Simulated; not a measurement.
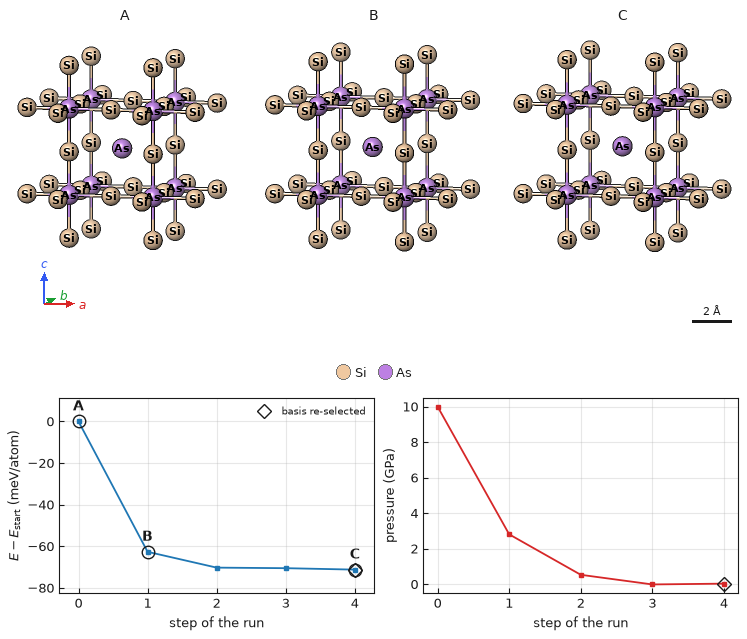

Frames of a relaxation of solid Si3As2 (a generated structure, set up in Pm-3m) (coarse preliminary run), marked on the history of the run. A ball-and-stick model of the cell of the calculation, seen slightly off an axis.

These are results of DFT PBE, scalar-relativistic, plane waves, PAW, not measurements.

The input:
```yaml
crystal:
  lattice:
    - [4.54140665, 0.0, 0.0]
    - [0.0, 4.54140665, 0.0]
    - [0.0, 0.0, 4.54140665]
  atoms:
    - { symbol: Si, position: [0.5, 0.0, 0.0] }
    - { symbol: Si, position: [0.0, 0.5, 0.0] }
    - { symbol: Si, position: [0.0, 0.0, 0.5] }
    - { symbol: As, position: [0.5, 0.5, 0.5] }
    - { symbol: As, position: [0.0, 0.0, 0.0] }
basis:
  ecutwfc: 420
kpoints:
  mp_grid: { grid: [4, 4, 4] }
hamiltonian:
  xc: pbe
scf:
  occupations: { method: gaussian, width: 0.1 }
  lower_state_search: "off"
output:
  forces: true
  stress: true
  eigenvalues: true
relax:
  adjacent_minimum: "off"
  f_tol: 0.04
  max_steps: 70
  cell: { stress_tol: 0.4 }
```

Launched with:
```bash
dft run input.yaml --threads 1 --pin off --max-ram 2560MiB --backend cpu --events-out ev --progress --plain --runs-dir out
```

### Describe the path.

Over 3 accepted moves (4 points after the start) the energy falls by 71.2 meV per atom. All forces vanish by symmetry, so only the cell relaxes. The pressure goes from 10.00 to 0.03 GPa. At 1 point the geometry stayed and the basis and grid were re-selected for the new cell (energy shift of 0.7 meV per atom at most each time). No atom moves by more than 0.005 Å relative to the cell. Cell: a = b = c 4.541 → 4.743 Å (+4.4 %). Volume +13.9 %. Near-neighbour distances that change, for instance: Si1–As5 2.271 → 2.371 Å. The space group stays Pm-3m (No. 221). The run took 21 s on 1 thread of Intel(R) Xeon(R) Processor @ 2.70GHz (shared host), peak memory 0.38 GiB. Energy changes below include the shifts from bases selected anew. From step 0 to 1: volume +9.0 %, energy −62.6 meV per atom. From step 1 to 4: volume +4.5 %, energy −8.6 meV per atom.

| step | E − E(0), meV/atom | pressure, GPa | volume, Å³/atom | note |
| --- | --- | --- | --- | --- |
| 0 | 0.00 | 10.00 | 18.733 |  |
| 1 | -62.63 | 2.81 | 20.414 |  |
| 2 | -70.24 | 0.53 | 21.155 |  |
| 3 | -70.51 | -0.01 | 21.336 |  |
| 4 | -71.20 | 0.03 | 21.336 | same geometry, new basis |
